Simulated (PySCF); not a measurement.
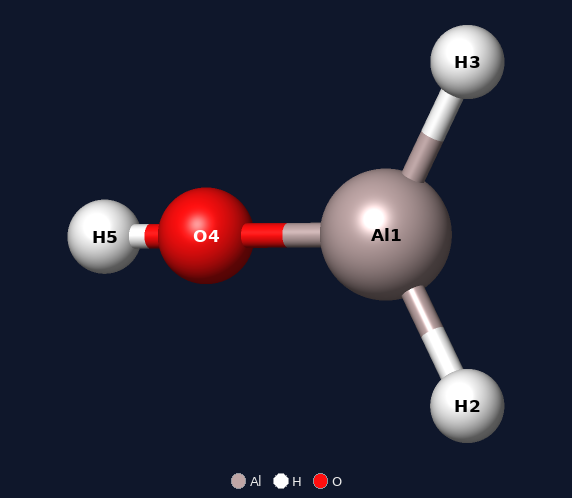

The computed structure is the end point of a PBE0-D3(BJ)/def2-SVP optimisation. No frequency run is at hand to confirm it as a minimum. Properties computed with B3LYP/pcJ-1 indirect spin-spin coupling, non-relativistic, gas phase (PySCF 2.14.0). Isotopes: 27Al, 1H, 17O.

Give the spin–spin coupling constants of these pairs, with the number of bonds between them: Al1/H3, Al1/O4, Al1/H2, O4/H5, Al1/H5, H2/H3, H3/O4.

```
   pair  bonds apart  J (Hz)
Al1, H3            1   372.3
Al1, O4            1   −35.0
Al1, H2            1   372.2
 O4, H5            1  −140.8
Al1, H5            2    44.9
 H2, H3            2    74.3
 H3, O4            2   −19.2
```

Cost: the B3LYP/pcJ-1 indirect spin-spin coupling run behind this (5 atoms in its input) took 2.1 s of wall time on one thread (processor not recorded).
